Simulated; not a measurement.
A series of calculations on BH4O2Cl

**1. Relaxation**

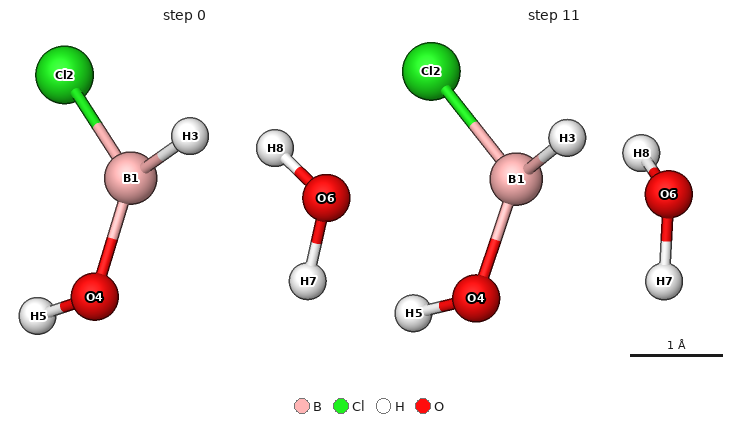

The structure of BH₄O₂Cl before (left) and after (right) a relaxation, at one scale.

A ball-and-stick model, seen at a tilt.

The run was meant to prepare an end point of a later path (reaction) calculation, from a guessed geometry; whether the relaxed structure still is that end point isn't judged here.

Level of theory: RKS BLYP-D4/cc-pVDZ.

Input file:
```yaml
crystal:
  periodic: [false, false, false]
  atoms:
    - { symbol: B, position_ang: [0.05683, -0.305654, 0.019276] }
    - { symbol: Cl, position_ang: [-0.009812, -0.737252, 1.815186] }
    - { symbol: H, position_ang: [1.115695, -0.06116, -0.486191] }
    - { symbol: O, position_ang: [-1.056967, -0.484423, -0.741197] }
    - { symbol: H, position_ang: [-1.820955, -0.801866, -0.215372] }
    - { symbol: O, position_ang: [-0.234702, 2.208774, 0.635123] }
    - { symbol: H, position_ang: [-1.164573, 2.251251, 0.324169] }
    - { symbol: H, position_ang: [-0.331916, 1.799331, 1.535406] }
basis:
  gaussian: { orbitals: cc-pVDZ }
hamiltonian:
  xc: blyp
  dispersion: d4
relax:
  f_tol: 0.03
  max_steps: 50
```

Command:
```bash
dft run input.yaml --threads 1 --pin off --max-ram 2048MiB --backend cpu --events-out ev --progress --plain --runs-dir out
```

Describe what moved and what it gained.

Answer. The energy falls by 1.27 kcal/mol in 10 accepted moves (11 points after the start). The largest force component goes from 0.46 to 0.0087 eV/Å. The line search rejected the trial step at point 1 of the run, counted from 0. The largest move after the best rigid fit is that of O6, 0.34 Å. By element the largest moves are O 0.34 Å, H 0.27 Å, B 0.23 Å, Cl 0.06 Å. Some distances before and after: B1–O6 2.605 → 2.043 Å, B1–O4 1.360 → 1.382 Å, B1–Cl2 1.848 → 1.859 Å, O6–H8 0.994 → 0.984 Å.

Limits of the set-up: the start holds two separate molecules, 2.6 Å apart at their closest, whose relative position is a soft coordinate.

**2. Relaxation**

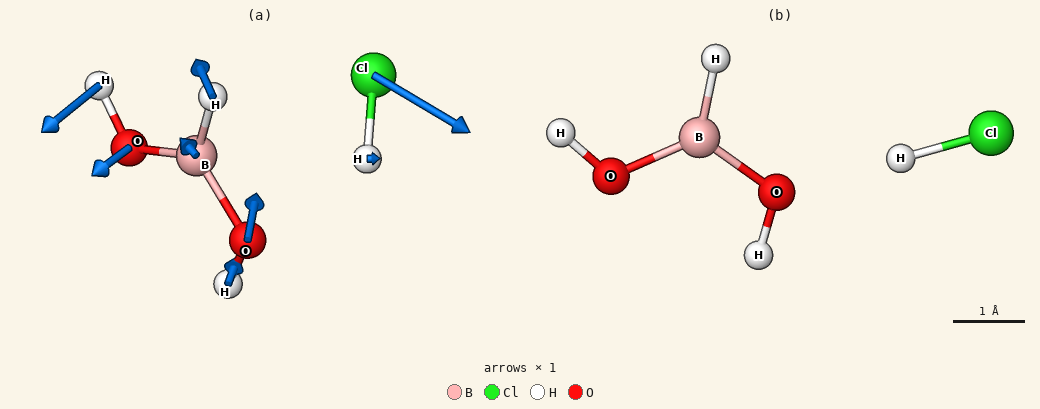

The structure of BH4O2Cl before (left) and after (right) a relaxation, at one scale. The blue arrows give the displacements, at their true length.

Style: ball-and-stick. Shown at a tilt.

The run was meant to prepare an end point of a later path (reaction) calculation, from a guessed geometry; whether the relaxed structure still is that end point isn't judged here.

Computed with RKS BLYP-D4/cc-pVDZ.

Input file:
```yaml
crystal:
  periodic: [false, false, false]
  atoms:
    - { symbol: B, position_ang: [-0.248046, 0.421185, -0.294346] }
    - { symbol: Cl, position_ang: [-0.004784, -0.159252, 2.709972] }
    - { symbol: H, position_ang: [0.809103, -0.159903, -0.369138] }
    - { symbol: O, position_ang: [-1.47033, -0.121461, -0.602345] }
    - { symbol: H, position_ang: [-1.400858, -1.07312, -0.81521] }
    - { symbol: O, position_ang: [-0.194356, 1.769192, 0.06913] }
    - { symbol: H, position_ang: [-1.09683, 2.156885, 0.07404] }
    - { symbol: H, position_ang: [0.159702, 1.035474, 2.114297] }
basis:
  gaussian: { orbitals: cc-pVDZ }
hamiltonian:
  xc: blyp
  dispersion: d4
relax:
  f_tol: 0.03
  max_steps: 50
output:
  orbitals: {}
```

Command:
```bash
dft run input.yaml --threads 1 --pin off --max-ram 2048MiB --backend cpu --events-out ev --progress --plain --runs-dir out
```

Question: Describe what moved and what it gained.

Answer: The atom that moves furthest after the best rigid fit is Cl2 (1.71 Å). By element the largest moves are Cl 1.71 Å, H 1.35 Å, O 0.99 Å, B 0.45 Å. Near-neighbour distances that change, for instance: Cl2–H8 1.345 → 1.328 Å, B1–O6 1.397 → 1.383 Å. Among the angles between lasting bonds that change: B1–O6–H7 110.3° → 112.8°. After 21 accepted moves (23 points after the start) the energy has fallen by 0.188 eV. Largest force component: 0.69 eV/Å at the start, 0.0071 eV/Å at the end. The line search rejected the trial steps at points 8, 15 of the run, counted from 0. The forces were under the threshold at step 16 (counted from 0), but the run went on from there. The run took 45 s on 1 thread of Arm Neoverse V2, with other jobs on the host, peak memory 0.12 GiB.

Limits of the set-up: the start holds two separate molecules, 2.2 Å apart at their closest, whose relative position is a soft coordinate.

**3. Path**

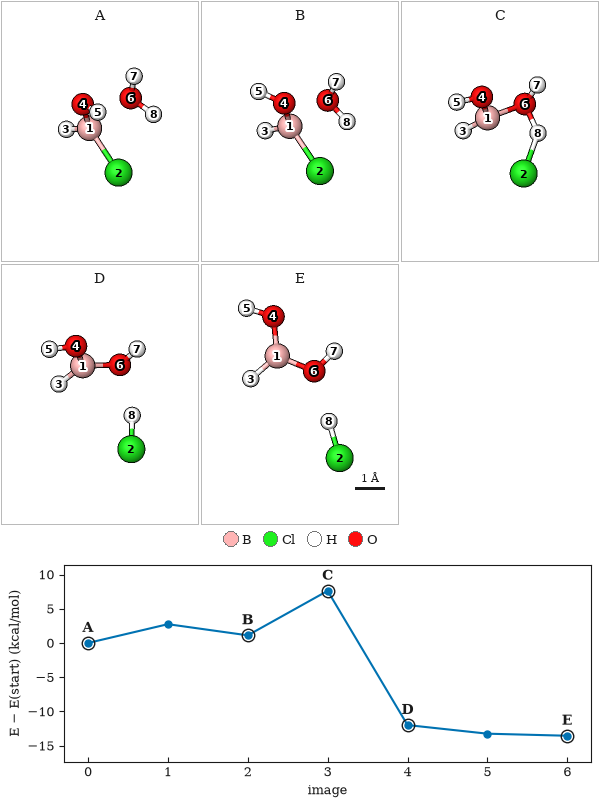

A nudged-elastic-band calculation for BH4O2Cl. Images are numbered from 0 (start) to 6 (end). Frames A to E are images 0, 2, 3, 4, 6. The picture is a ball-and-stick view, seen from a free direction.

The calculation used an electronic-structure code, RKS BLYP-D4/cc-pVDZ. Set-up: 5 movable images; climbing image; force threshold 0.03 eV/Å; iteration limit 60; starting path through a guess of the saddle point.

### Describe the mechanism and the energy profile.

Forward barrier 7.6 kcal/mol, backward barrier 21.2 kcal/mol, with image 3 at the top; the reaction energy is −13.5 kcal/mol. The profile has 2 maxima (images 1, 3) with a dip at image 2 (+1.1 kcal/mol), so the process runs in steps. The path has more than one stage, and so few images may leave a stage unresolved. Breaking: B1–Cl2 (1.86 → 2.33 at the top → 4.15 Å), O6–H8 (0.98 → 1.14 at the top → 1.82 Å). Forming: B1–O6 (2.04 → 1.54 at the top → 1.38 Å), Cl2–H8 (2.63 → 1.70 at the top → 1.33 Å). The band converged in 18 iterations. The largest component of the band force went from 9.4 to 0.024 eV/Å. The climbing image converged on the top of the path. Its vibrational analysis gives one imaginary mode (525i cm⁻¹), as a transition state must have.
